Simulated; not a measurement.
# Simulated scanning tunnelling microscopy of Al(321)

Constant-current images of Al(321), simulated with r²SCAN, 12 × 10 k-points in the plane, at a sample bias of −2 V and +0.3 V. Heights count from the topmost atom.

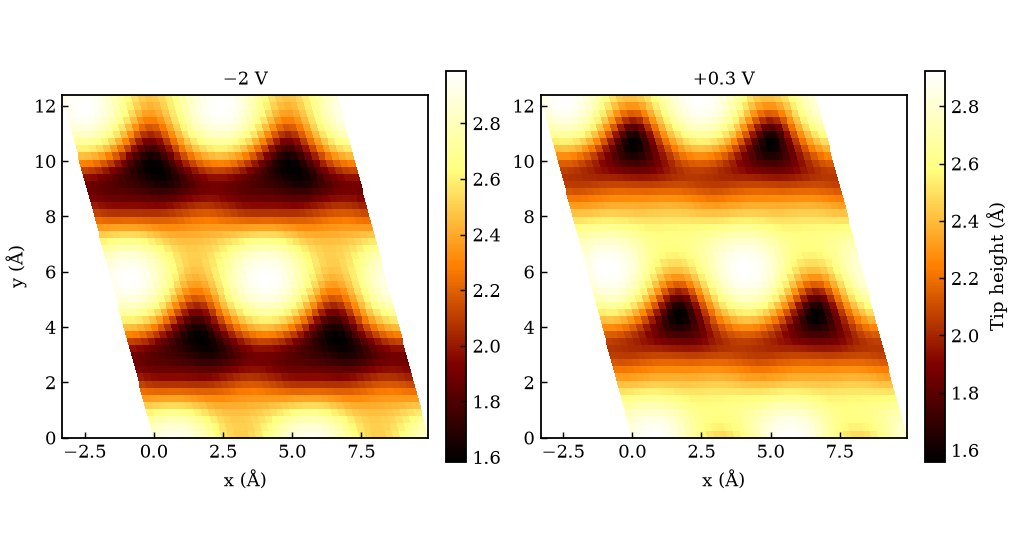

At −2 V, where electrons tunnel out of filled states of the sample, the tip stands highest over an Al atom of the outermost layer, and its height varies by 1.41 Å. At +0.3 V, where electrons tunnel into empty states of the sample, the tip stands highest over an Al atom of the outermost layer, and its height varies by 1.37 Å. Both polarities show the maximum at the same kind of site. The images rest on the density of states at the tip's centre (Tersoff–Hamann), without a real tip's shape or forces.

Cost of the run (SCF and DOS, r2SCAN, Al, 17 atoms, k-mesh 12×10×1, cutoff 500 eV): 2.5 min of wall time on 2 threads of AMD EPYC 9R45 (Zen 5), shared host.
